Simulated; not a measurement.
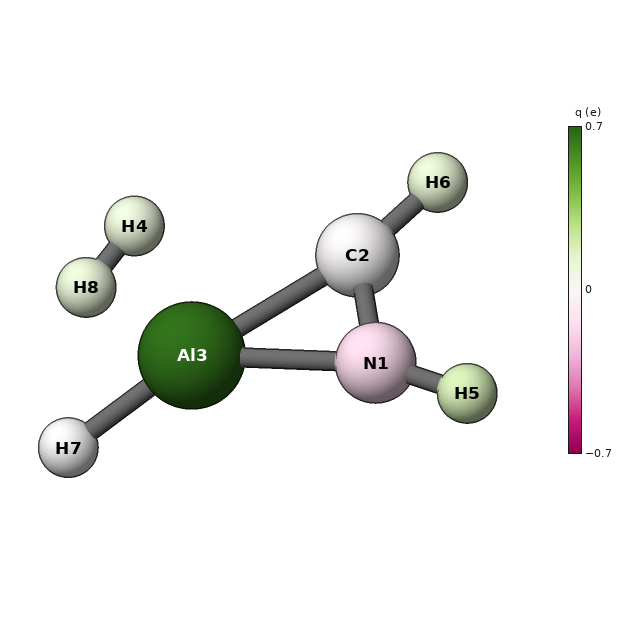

Atoms are coloured by their Mulliken charges. The species has charge +1 and is a spin singlet. The computed structure is the end point of a PBE-D4/def2-SVP optimisation. No frequency run is at hand to confirm it as a minimum. Method: RKS PBE-D4/def2-SVP.

Which atom carries the highest charge (most positive or least negative)?

Answer. Al3 (0.66 e).

And the lowest?

Answer. N1 (−0.15 e).

List the Mulliken charges.

```json
{"atom": "N1", "value (e)": "−0.15"}
{"atom": "C2", "value (e)": "−0.01"}
{"atom": "Al3", "value (e)": "0.66"}
{"atom": "H4", "value (e)": "0.09"}
{"atom": "H5", "value (e)": "0.18"}
{"atom": "H6", "value (e)": "0.12"}
{"atom": "H7", "value (e)": "0.00"}
{"atom": "H8", "value (e)": "0.10"}
```

Mulliken values depend strongly on the basis set and can even reverse the polarity of a bond.

The run behind this (8 atoms in its input) needed 20 s (wall time) on 2 threads of Arm Neoverse V2. Launch command: `dft run in.yaml --threads 2 --pin off --events-out ev --progress --plain --max-ram 4352MiB`. The host was shared, so the time is rough. The program was a development build.
